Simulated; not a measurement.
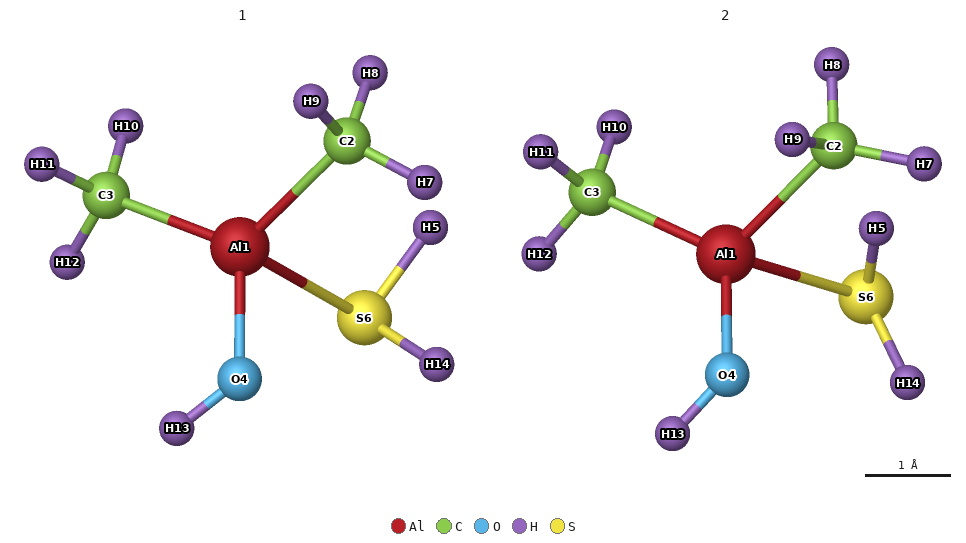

Two geometries of C₂H₉AlOS (started from a transition state, displaced along its imaginary mode), drawn at one scale. One is the start of a relaxation, the other its converged end. The picture is a ball-and-stick view, seen at a tilt.

Computed with an electronic-structure code, RKS PBE0-D4/def2-TZVP. Settings: force threshold 0.005 eV/Å; at most 200 steps.

Which one is relaxed?

Structure 1 is the relaxed one. The atom that moves furthest after the best rigid fit is H5 (1.23 Å). Largest moves by element: H 1.23 Å, S 0.33 Å, C 0.26 Å, Al 0.19 Å, O 0.09 Å. Among the contacts that change: Al1–S6 2.543 → 2.626 Å, H5–S6 1.272 → 1.344 Å, C2–H7 1.124 → 1.094 Å, C2–H8 1.079 → 1.095 Å. Bond angles that change, for instance: Al1–S6–H5 51.7° → 100.8°, Al1–C2–H9 94.2° → 110.6°, Al1–C2–H7 125.5° → 112.3°. Among other motions, groups turn about Al1–S6 by about 30°. The energy falls by 62.3 kJ/mol in 31 accepted moves (35 points after the start). Largest force component: 3.1 eV/Å at the start, 0.0035 eV/Å at the end. The line search rejected the trial steps at points 8, 23, 24, 26 of the run, counted from 0. The forces were under the threshold at step 25 (counted from 0), but the run went on from there.

The PBE0-D4/def2-TZVP run behind this (14 atoms in its input) needed 74 s of wall time on 8 threads of Arm Neoverse V2. Launch command: `dft run in.yaml --threads 8 --pin off --events-out ev --progress --plain --max-ram 19148MiB`. The host was shared with other jobs. The program was a development build.
